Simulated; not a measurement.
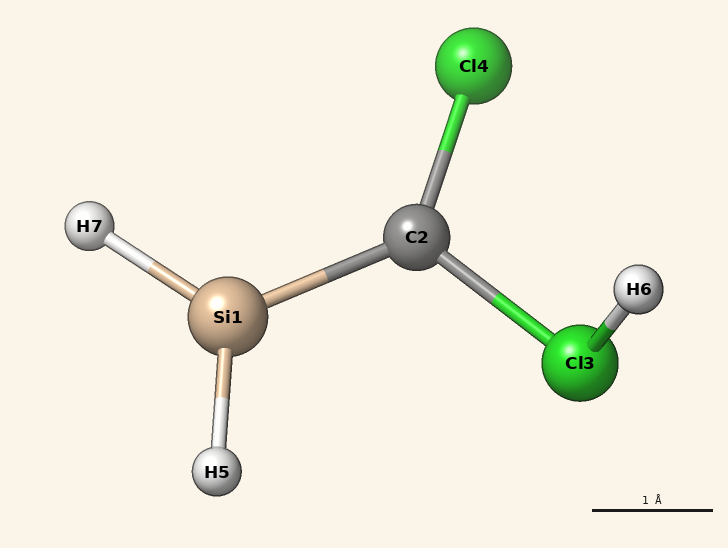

The species has charge +1 and is a spin singlet. The geometry was computed by an optimisation with PBE0-D4/def2-TZVP. No frequency run is at hand to confirm it as a minimum.

Q: Describe the coordination of atom 2.

A: C2 has 3 neighbours (Si1 at 1.73, Cl3 at 1.79, Cl4 at 1.68 Å); the arrangement is trigonal planar.

Q: How are the neighbours of atom 3 arranged?

A: Cl3 has 2 neighbours (C2 at 1.79, H6 at 1.31 Å); the arrangement is bent.

Q: Describe the coordination of atom 1.

A: Si1 has 3 neighbours (C2 at 1.73, H5 at 1.47, H7 at 1.47 Å); the arrangement is trigonal planar.

Cost: a run of the PBE0-D4/def2-TZVP calculation behind this (7 atoms in its input) took 33 s on 2 threads of Arm Neoverse V2. The host was shared with other jobs. The program was a development build.
